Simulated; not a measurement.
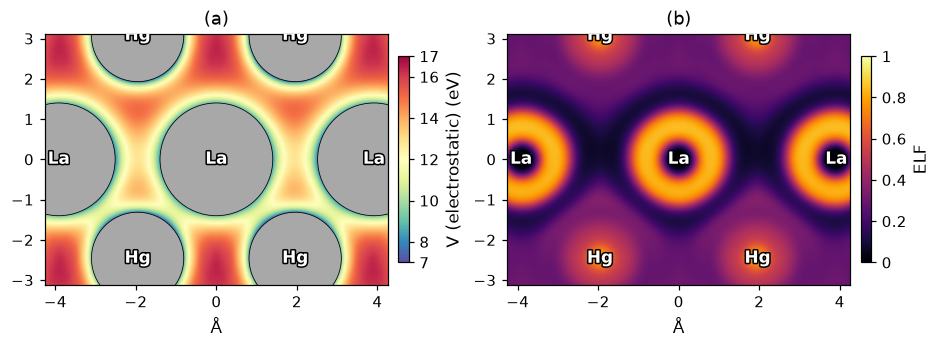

The picture shows: LaHg. (a) electrostatic potential (local pseudopotential plus Hartree) felt by an electron; (b) electron localisation function on the (010) plane of the conventional cell. Grey discs cover the atomic cores in the potential map.

Space group Amm2; a generated structure, not necessarily the stable one; built by placing these elements on a known structure type; not relaxed (largest force 0.6 eV/Å); computed without spin polarisation.

Computed with DFT PBE, scalar-relativistic, plane waves, PAW.

```xyz
4
Lattice="0.0000 3.9148 0.0000 -3.9148 0.0000 3.9148 3.9148 0.0000 3.9148" Properties=species:S:1:pos:R:3 pbc="T T T"
La   -0.1288    0.0000    3.7860
La    3.7860    0.0000    3.7860
Hg   -1.8682    1.9574    2.0466
Hg    2.0466    1.9574    2.0466
```

Q: Interpret the plot.

A: The plane passes through La and Hg nuclei. La–Hg (3.14 Å): the ELF is about 0.20 at the midpoint (no localised pair shows between them). The features right at La and Hg lie inside the PAW spheres, where the map follows smoothed inner orbitals and isn't to be read closely. Outside the cores the potential energy rises away from the atoms and is highest about 2.0 Å from the nearest atoms; its zero is arbitrary.

Q: Metal or insulator at this level of theory?

A: It is gapless in this calculation (a metal or semimetal).

Cost: the PBE single point behind this (2 atoms in its input) took 24 s on 2 threads of Arm Neoverse V1, with a peak memory of 0.63 GiB. Launch command: `dft run input.yaml --threads 2 --pin off --max-ram 5120MiB --backend cpu --events-out ev --progress --plain --runs-dir out`. The host was shared with other jobs. The program was a development build.
